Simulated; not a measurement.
C$_{2}$BN (SMILES B#CC#N) (triplet)

Input file:

```
crystal:
  periodic: [false, false, false]
  atoms:
    - {symbol: C, position_ang: [0.000000, 0.000000, -0.713935]}
    - {symbol: C, position_ang: [0.000000, 0.000000, 0.621637]}
    - {symbol: B, position_ang: [0.000000, 0.000000, 1.979269]}
    - {symbol: N, position_ang: [0.000000, 0.000000, -1.886971]}
basis:
  gaussian: {orbitals: def2-TZVPD}
magnetization: {spin_polarized: true, initial_magnetization: 2}
hamiltonian: {xc: pbe0}
output: {forces: true, orbitals: {seedname: orbitals}}
```

Launched as:

```sh
dft run input.yaml --threads 2 --pin off --max-ram 4350MiB --events-out events.jsonl --progress --plain --runs-dir runs
```

Geometry: B3LYP-D4/def2-TZVP.

Theory: isolated molecule in a Gaussian basis; Kohn-Sham density functional theory, functional PBE0.

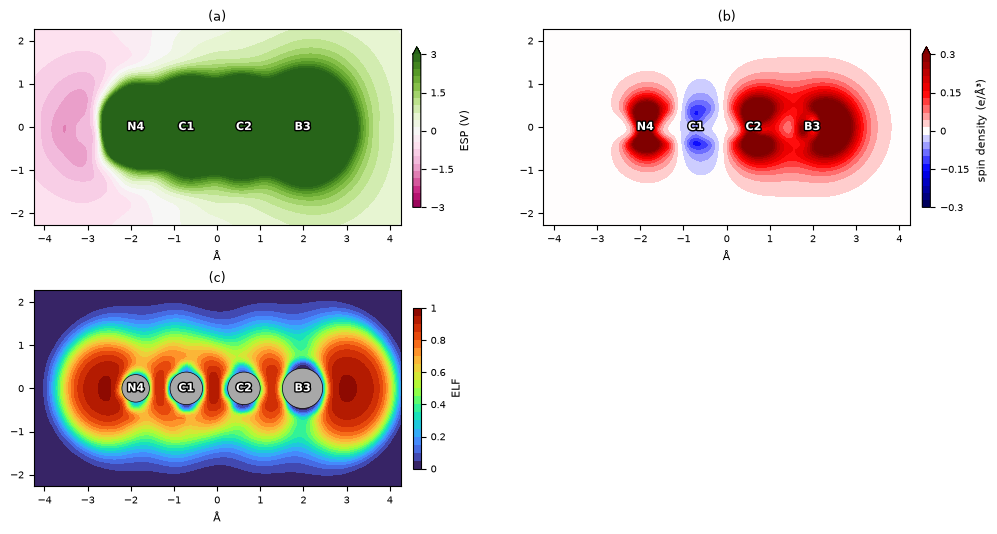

Figure 1. (a) molecular electrostatic potential; (b) spin density; (c) ELF on a plane that holds the molecular axis. Grey discs cover the atomic cores in the ELF map.

Question: Read the bonding off the picture.

Answer: The plane passes through C, B and N nuclei.
C–N (1.17 Å): the ELF peaks at about 0.85 between the atoms: a short, multiple covalent bond.
C–C (1.34 Å): the ELF peaks at about 0.90 between the atoms (a multiple bond).
C–B (1.36 Å): the ELF peaks at about 0.90 between the atoms (a covalent bond).
The ELF also peaks beside N4 and B3, away from the bonds: non-bonding electrons, paired or unpaired.
The unpaired spin (2 electrons) lies mostly on B3 (about 1.3), C2 (about 0.5) and N4 (about 0.3), in electrons by Hirshfeld's partition.
In this plane, outside the dense part of the molecule, the potential is most negative (−1.6 V) near N4.

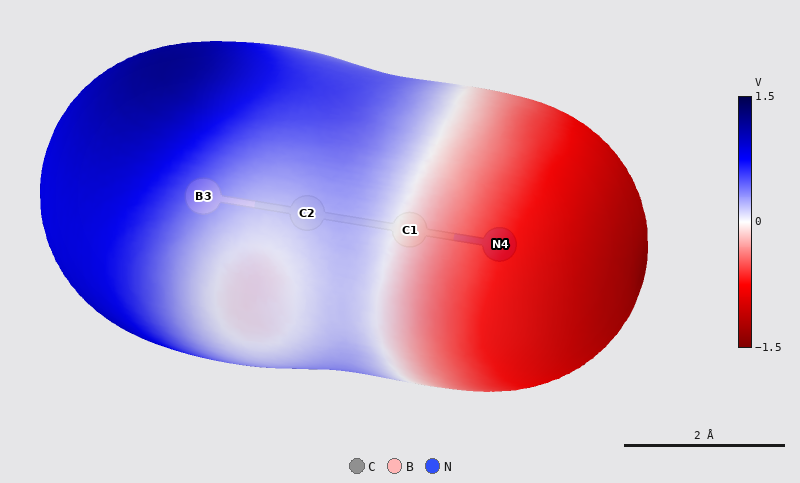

Figure 2. The electrostatic potential painted on the density surface at 0.001 e/bohr³, seen at a tilt; the colour scale runs from red (negative) to blue (positive).

Question: Which sites attract a positive test charge, and which a negative one?

Answer: A positive charge is drawn to the negative regions and a negative charge to the positive ones. The most negative region (about −1.4 V, or −32 kcal/mol for a unit charge) lies over N4, the most positive (about +1.2 V, or +28 kcal/mol for a unit charge) over B3. N4 is a likely acceptor of a hydrogen bond.

Question: What dipole moment does the calculation give?

Answer: Its dipole moment is 3.29 D.

Run time: the run behind this (4 atoms in its input) took 4.2 s (wall time) on 2 threads of Arm Neoverse V1. The host was shared, and the program was a development build.
